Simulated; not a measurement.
ClH3OSSi (SMILES O[SiH](S)Cl)

Input file:

```
crystal:
  periodic: [false, false, false]
  atoms:
    - {symbol: O, position_ang: [0.047832, 1.598342, -0.511039]}
    - {symbol: Si, position_ang: [0.109366, 0.218623, 0.350263]}
    - {symbol: S, position_ang: [0.853263, -1.327825, -0.906393]}
    - {symbol: Cl, position_ang: [-1.734066, -0.347472, 1.057724]}
    - {symbol: H, position_ang: [-0.426730, 1.588971, -1.345075]}
    - {symbol: H, position_ang: [0.956855, 0.508490, 1.517573]}
    - {symbol: H, position_ang: [0.254880, -2.307130, -0.208656]}
basis:
  gaussian: {orbitals: def2-TZVPP}
hamiltonian: {xc: pbe0, dispersion: d4}
output: {orbitals: {seedname: orbitals}}
```

Command:

```sh
dft run in.yaml --threads 2 --pin off --events-out ev --progress --plain --max-ram 4352MiB
```

Geometry: PBE0-D4/def2-TZVP.

These are results of an electronic-structure code, RKS PBE0-D4/def2-TZVPP, not measurements.

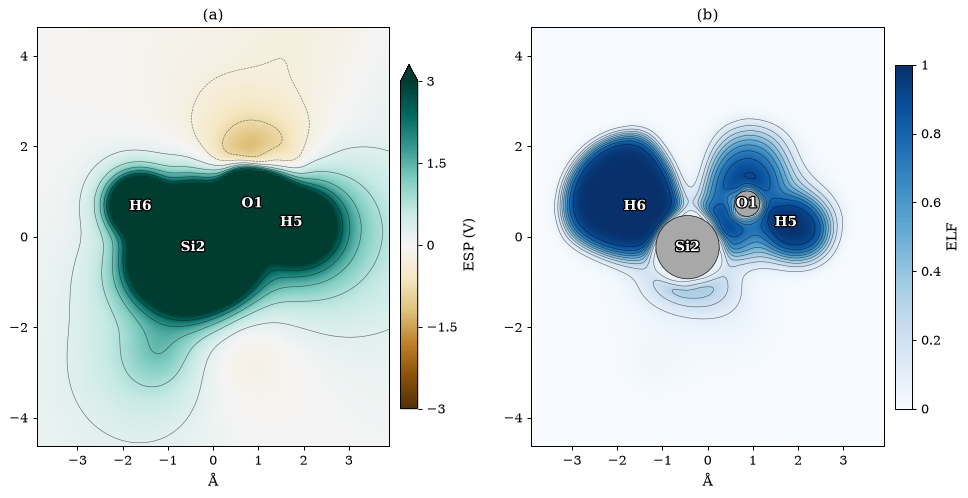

Figure 1. (a) electrostatic potential; (b) electron localisation function on the plane of atoms O1, Si2 and H6. Grey discs cover the atomic cores in the ELF map.

Interpret the plot.

Answer.
- Atoms in the plane: O, Si and H.
- Si–O (1.63 Å): the ELF peaks at about 0.85 between the atoms (a short, strongly polar bond).
- O–H (0.96 Å): the ELF climbs to about 1 towards the hydrogen, as it does in any bond to H (an ordinary covalent bond to hydrogen).
- Si–H (1.47 Å): the ELF climbs to about 1 towards the hydrogen.
- The ELF also peaks beside O1, away from the bonds: lone-pair regions.
- In this plane, outside the dense part of the molecule, the potential is most negative (−1.2 V) near O1.

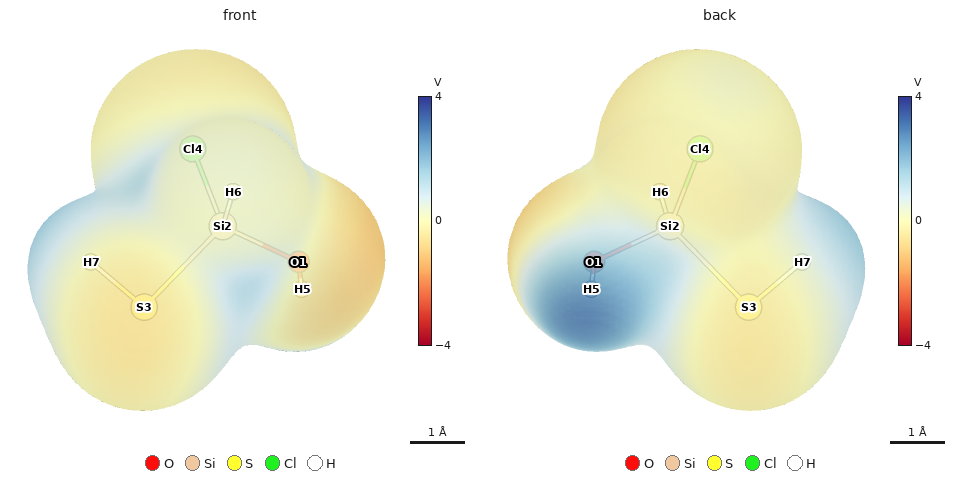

Figure 2. The electrostatic potential painted on the density surface at 0.002 e/bohr³, seen from the front and from behind; the colour scale runs from red (negative) to blue (positive).

Which sites attract a positive test charge, and which a negative one?

Answer. A positive charge is drawn to the negative regions and a negative charge to the positive ones. The most negative region (about −1.0 V) lies over O1, the most positive (about +3.0 V) over H5. O1 is a likely acceptor of a hydrogen bond.

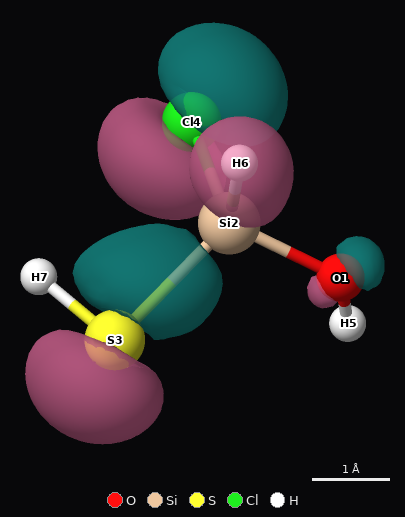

Figure 3. The HOMO−1 at ±0.15 Å⁻³ᐟ² (teal and pink are the two phases), seen across its widest extent.

What is the character of this orbital?

Answer. It lies mainly on Cl4 (about 40 %), S3 (about 35 %), Si2 (about 10 %) and H6 (about 10 %); largely a combination of lone pairs on Cl4 and S3. Its energy is −8.97 eV.

Timing: the PBE0-D4/def2-TZVPP single point behind this (7 atoms in its input) needed 4.2 s of wall time on 2 threads of Arm Neoverse V1. The host was shared, so the time is rough. The program was a development build.
